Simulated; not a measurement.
# Relaxation around a Cu interstitial in GaN

A Cu interstitial in GaN, a crystal with space group F4̄3m: charge state +2, in a supercell of 55 atoms whose total spin moment was set to 1 μB. The atoms were relaxed with r²SCAN.

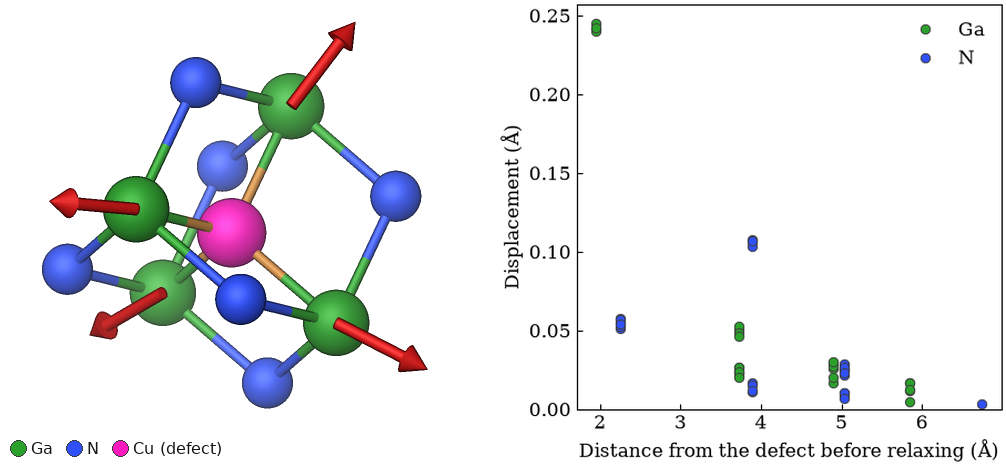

Left: the surroundings of the defect before relaxing, with arrows 6 times as long as the displacements. Right: how far each other atom moves.

The nearest neighbours of the Cu atom are four Ga. Their distance from it grows from 1.95 to 2.18 Å on average. Five N from farther out come as near as that, 2.19–2.30 Å away. The largest displacement of another atom is 0.24 Å; beyond 4.8 Å, half the shortest distance between a defect and its periodic image, no atom moves by more than 0.04 Å.

Measured cost: 22 min on 4 threads of Arm Neoverse V1, shared host (relaxation of atoms, r2SCAN, spin-polarised, Ga27CuN27, 55 atoms, charge +2, k-mesh 2×2×2, cutoff 500 eV).
